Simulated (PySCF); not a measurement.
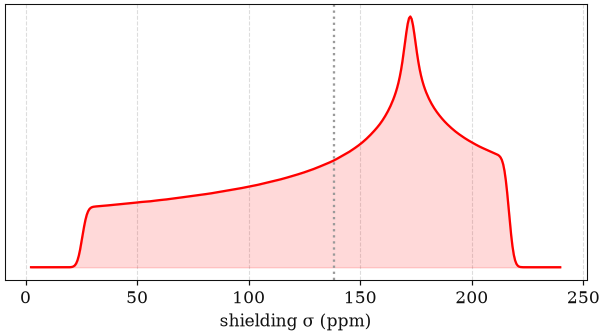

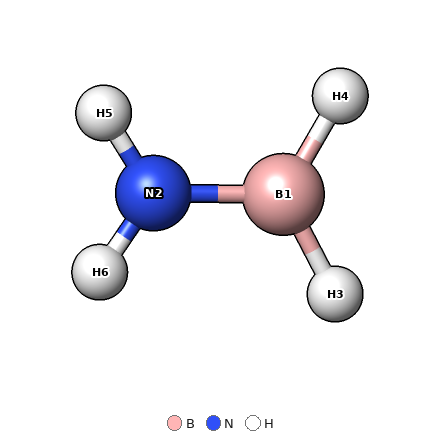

Static powder pattern (¹⁵N) from GIAO shielding tensors of BNH₄ (boranamine), SMILES BN, WP04/pcSseg-2 (IEF-PCM chloroform), PySCF, at a PBE0-D3(BJ)/def2-TZVP geometry (no frequency check); absolute shielding, one fixed geometry of the isolated molecule without any motion, no dipolar terms. The dotted line is the isotropic value; skew is 3(σiso − σ22)/span.

Question: The pattern belongs to N2. Give the principal values, span and skew.

Answer: N2: σ11, σ22, σ33 = 25, 172, 217 ppm, isotropic 138, span 191 ppm, skew −0.54.

The WP04/pcSseg-2 NMR shielding run behind this (6 atoms in its input) needed 3 s (wall time) on one thread of Arm Neoverse V2, with a peak memory of 0.44 GiB. The host was shared with other jobs, which can slow a run.
